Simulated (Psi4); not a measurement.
## BH$_{3}$Br (charge −1): single-point calculation

System: BH$_{3}$Br, charge −1, SMILES [H][B-]([H])([H])Br.
Method: M06-2X/6-31G**, RKS (Psi4 1.11).

The geometry comes from this level: GFN2-xTB.

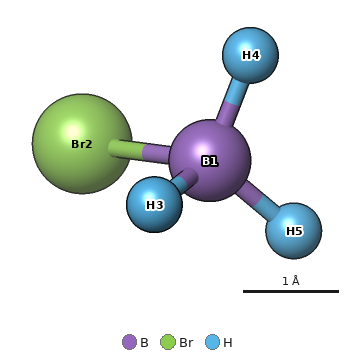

The structure as given in the input (ball-and-stick view, seen at a tilt; atoms are numbered from 1 in the order of the input). Bond lengths as drawn: B–Br 2.03 Å and B–H 1.21 Å.

## Summary

```json
{"quantity": "outcome", "value": "converged"}
{"quantity": "total energy", "value": "−2600.579264 hartree"}
{"quantity": "basis functions", "value": "61"}
{"quantity": "HOMO", "value": "−2.67 eV"}
{"quantity": "LUMO", "value": "8.70 eV"}
{"quantity": "hardware", "value": "1 thread of INTEL XEON PLATINUM @ 2.30GHz (Emerald Rapids), 24 GiB of memory available, shared host"}
{"quantity": "wall time", "value": "8.1 s"}
{"quantity": "peak memory", "value": "1.2 GiB"}
```

## Input file (job.dat)
```
memory 1600 MB

molecule system {
  -1 1
  B
  Br 1 R2
  H 1 R3 2 A3
  H 1 R4 3 A4 2 D4
  H 1 R5 3 A5 4 D5

  R2 = 2.028121
  R3 = 1.211396
  A3 = 107.5249
  R4 = 1.211551
  A4 = 111.23009
  D4 = 117.61159
  R5 = 1.21122
  A5 = 111.12945
  D5 = 124.59485
  symmetry c1
}

set {
  basis                6-31G**
  reference            rks
  puream               true
  e_convergence        1e-09
  d_convergence        1e-08
  scf_type             pk
  dft_radial_points    99
  dft_spherical_points 590
}

energy("m06-2x")
```

Launched with:
```bash
psi4 job.dat job.out -n 1
```

## Output
```
Psi4 1.11 release

   => Loading Basis Set <=

    Name: 6-31G**
    Role: ORBITAL
    Keyword: BASIS

         ---------------------------------------------------------
                                   SCF
                              RKS Reference
                        1 Threads,   1525 MiB Core
         ---------------------------------------------------------

  ==> Geometry <==

    Molecular point group: c1
    Full point group: C1

    Geometry (in Angstrom), charge = -1, multiplicity = 1:

       Center              X                  Y                   Z               Mass
    ------------   -----------------  -----------------  -----------------  -----------------
         B            0.000013665482    -0.000045750075    -1.709980922536    11.009305360000
         BR           0.000013665482    -0.000045750075     0.318140077464    78.918337600000
         H            0.000013665482     1.155124731444    -2.074756781718     1.007825032230
         H           -1.000694626474    -0.576013830074    -2.076995242194     1.007825032230
         H            0.999461597965    -0.575028648703    -2.080861476004     1.007825032230

  Running in c1 symmetry.

  Rotational constants: A =      4.18474  B =      0.30517  C =      0.30514 [cm^-1]
  Rotational constants: A = 125455.48110  B =   9148.67361  C =   9147.85076 [MHz]
  Nuclear repulsion =   73.902011610629913

  Charge       = -1
  Multiplicity = 1
  Electrons    = 44
  Nalpha       = 22
  Nbeta        = 22

  ==> Algorithm <==

  SCF Algorithm Type is PK.
  DIIS enabled.
  MOM disabled.
  Fractional occupation disabled.
  Guess Type is SAD.
  Energy threshold   = 1.00e-09
  Density threshold  = 1.00e-08
  Integral threshold = 1.00e-12

  ==> Primary Basis <==

  Basis Set: 6-31G**
    Blend: 6-31G**
    Number of shells: 27
    Number of basis functions: 61
    Number of Cartesian functions: 65
    Spherical Harmonics?: true
    Max angular momentum: 2

  ==> DFT Potential <==

   => LibXC <=

    Version 7.1.2

   => Composite Functional: M06-2X <=

    Deriv               =              1
    GGA                 =           TRUE
    Meta                =           TRUE

    Exchange Hybrid     =           TRUE
    MP2 Hybrid          =          FALSE

   => Exchange Functionals <=

    1.0000   XC_HYB_MGGA_X_M06_2X

   => Exact (HF) Exchange <=

    0.5400               HF

   => Correlation Functionals <=

    1.0000   XC_MGGA_C_M06_2X

   => LibXC Density Thresholds  <==

    XC_MGGA_C_M06_2X:  1.00E-12
    XC_HYB_MGGA_X_M06_2X:  1.00E-15

   => Molecular Quadrature <=

    Radial Scheme          =       TREUTLER
    Pruning Scheme         =           NONE
    Nuclear Scheme         =       TREUTLER

    Blocking Scheme        =         OCTREE
    BS radius alpha        =              1
    Pruning alpha          =              1
    Radial Points          =             99
    Spherical Points       =            590
    Total Points           =         275172
    Total Blocks           =           2042
    Max Points             =            256
    Max Functions          =             61
    Weights Tolerance      =       1.00E-15

  ==> Integral Setup <==

  Using in-core PK algorithm.
   Calculation information:
      Number of atoms:                   5
      Number of AO shells:              27
      Number of primitives:             73
      Number of atomic orbitals:        65
      Number of basis functions:        61

      Integral cutoff                 1.00e-12
      Number of threads:                 1

  Performing in-core PK
  Using 3577772 doubles for integral storage.
  We computed 67702 shell quartets total.
  Whereas there are 71631 unique shell quartets.

  ==> DiskJK: Disk-Based J/K Matrices <==

    J tasked:                  Yes
    K tasked:                  Yes
    wK tasked:                  No
    Memory [MiB]:              223
    Schwarz Cutoff:          1E-12

  Cached 100.0% of DFT collocation blocks in 0.900 [GiB].

  Minimum eigenvalue in the overlap matrix is 1.0312239030E-02.
  Reciprocal condition number of the overlap matrix is 2.3901782440E-03.
    Using symmetric orthogonalization.

  ==> Pre-Iterations <==

  SCF Guess: Superposition of Atomic Densities via on-the-fly atomic UHF (no occupation information).

   -------------------------
    Irrep   Nso     Nmo
   -------------------------
     A         61      61
   -------------------------
    Total      61      61
   -------------------------

  ==> Iterations <==

                        Total Energy        Delta E     RMS |[F,P]|

   @RKS iter SAD: -2598.49297593263100   -2.59849e+03   0.00000e+00
   @RKS iter   1: -2600.24466324280547   -1.75169e+00   2.25695e-02 DIIS/ADIIS
   @RKS iter   2: -2600.40772089244592   -1.63058e-01   1.67683e-02 DIIS/ADIIS
   @RKS iter   3: -2600.57845336352875   -1.70732e-01   7.90662e-04 DIIS/ADIIS
   @RKS iter   4: -2600.57923054653156   -7.77183e-04   1.30802e-04 DIIS/ADIIS
   @RKS iter   5: -2600.57926314185261   -3.25953e-05   1.61031e-05 DIIS
   @RKS iter   6: -2600.57926367512300   -5.33270e-07   8.47692e-06 DIIS
   @RKS iter   7: -2600.57926386087138   -1.85748e-07   8.70914e-07 DIIS
   @RKS iter   8: -2600.57926386301187   -2.14050e-09   1.32234e-07 DIIS
   @RKS iter   9: -2600.57926386306690   -5.50244e-11   3.17146e-08 DIIS
   @RKS iter  10: -2600.57926386307054   -3.63798e-12   2.52040e-09 DIIS
  Energy and wave function converged.

  ==> Post-Iterations <==

   Electrons on quadrature grid:
      Ntotal   =   44.0000000345 ; deviation = 3.447e-08

    Orbital Energies [Eh]
    ---------------------

    Doubly Occupied:

       1A   -485.039905     2A    -63.085893     3A    -56.910094
       4A    -56.909074     5A    -56.909074     6A     -8.771112
       7A     -6.788267     8A     -6.591343     9A     -6.586476
      10A     -6.586473    11A     -2.602978    12A     -2.601234
      13A     -2.601232    14A     -2.597174    15A     -2.597173
      16A     -0.621103    17A     -0.350560    18A     -0.180273
      19A     -0.180122    20A     -0.162211    21A     -0.098289
      22A     -0.098136

    Virtual:

      23A      0.319673    24A      0.416892    25A      0.417244
      26A      0.417484    27A      0.524617    28A      0.582007
      29A      0.582052    30A      0.604930    31A      0.682975
      32A      0.683010    33A      0.687334    34A      0.886519
      35A      0.886658    36A      0.926661    37A      0.927260
      38A      1.067598    39A      1.167801    40A      1.170637
      41A      1.170997    42A      1.307017    43A      1.544432
      44A      1.544964    45A      1.991461    46A      2.039136
      47A      2.040110    48A      2.327017    49A      2.535345
      50A      2.536097    51A      2.699584    52A      2.864030
      53A      2.865050    54A      3.186166    55A      3.400336
      56A      3.400790    57A      5.143161    58A      5.143193
      59A      5.204866    60A      5.205097    61A      5.367475

    Final Occupation by Irrep:
              A
    DOCC [    22 ]
    NA   [    22 ]
    NB   [    22 ]

  @RKS Final Energy: -2600.57926386307054

   => Energetics <=

    Nuclear Repulsion Energy =             73.9020116106299128
    One-Electron Energy =               -3775.3795169525305937
    Two-Electron Energy =                1146.5281231120436587
    DFT Exchange-Correlation Energy =     -45.6298816332131452
    Empirical Dispersion Energy =           0.0000000000000000
    VV10 Nonlocal Energy =                  0.0000000000000000
    Total Energy =                      -2600.5792638630705369

Computation Completed

Properties will be evaluated at   0.000000,   0.000000,   0.000000 [a0]

Properties computed using the SCF density matrix

 Multipole Moments:

 ------------------------------------------------------------------------------------
     Multipole            Electronic (a.u.)      Nuclear  (a.u.)        Total (a.u.)
 ------------------------------------------------------------------------------------

 L = 1.  Multiply by 2.5417464519 to convert [e a0] to [Debye]
 Dipole X            :          0.0015966           -0.0012713            0.0003253
 Dipole Y            :         -0.0050211            0.0042561           -0.0007649
 Dipole Z            :          8.4237936           -6.8929941            1.5307995
 Magnitude           :                                                    1.5307998

 ------------------------------------------------------------------------------------

	total time  =          7 seconds =       0.12 minutes

    Psi4 run time: 0:00:06.98
```

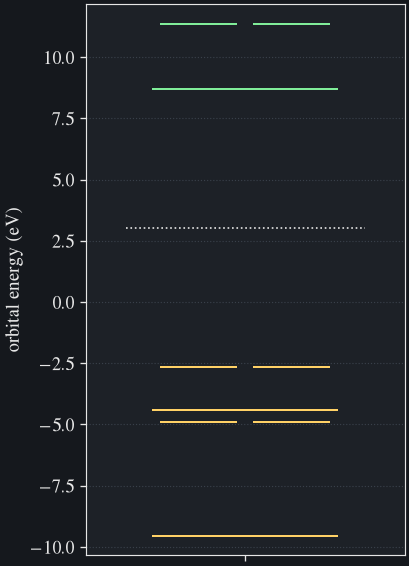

Orbital energies near the frontier; the dotted line parts filled from empty levels, and levels within 0.02 eV of each other stand side by side. Highest filled −2.67 eV, lowest empty 8.70 eV, 11.37 eV apart.
